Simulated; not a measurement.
# Layer-resolved density of states of 1T-PbF₂ monolayer

The density of states of 1T-PbF₂ monolayer, projected onto the atoms of each layer (PBE-D3(BJ), 18 × 18 k-points in the plane). Symbols along the top name the layers, the dashed line is the valence edge. The brightest or darkest 1 % of values share one colour.

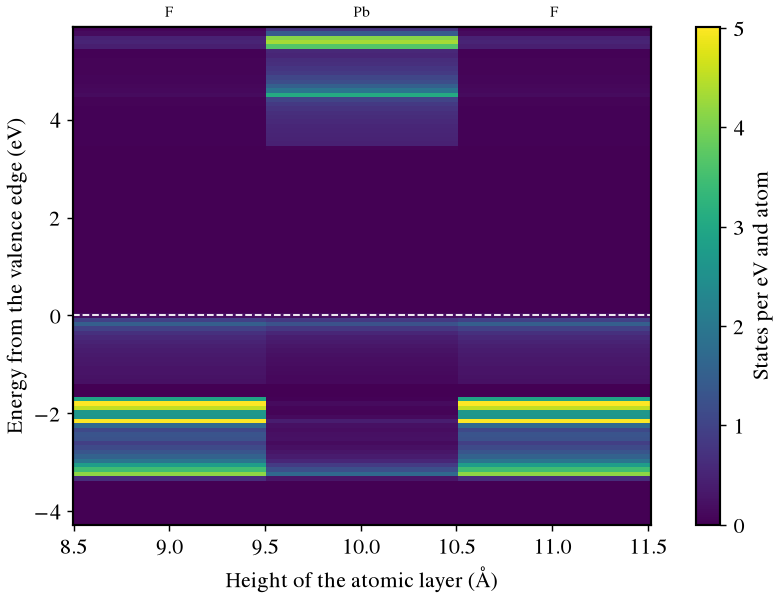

On this mesh of k-points the gap is 3.46 eV, and no layer has states in it. In the top 1 eV of the valence band the F layers at 9.0 and 11.0 Å have the most states per atom (0.59 per eV), in the lowest 1 eV of the conduction band the Pb layer at 10.0 Å (0.58). Only some of the empty bands were computed, so the map stops below the last of them and may lack states near its top. Spin–orbit coupling is left out. Whether such a sheet can be made isn't tested here.

The run (SCF, bands and DOS, PBE-D3(BJ), PbF2, 3 atoms, k-mesh 18×18×1, cutoff 420 eV) took 15 s on 2 threads of Arm Neoverse V1, shared host.
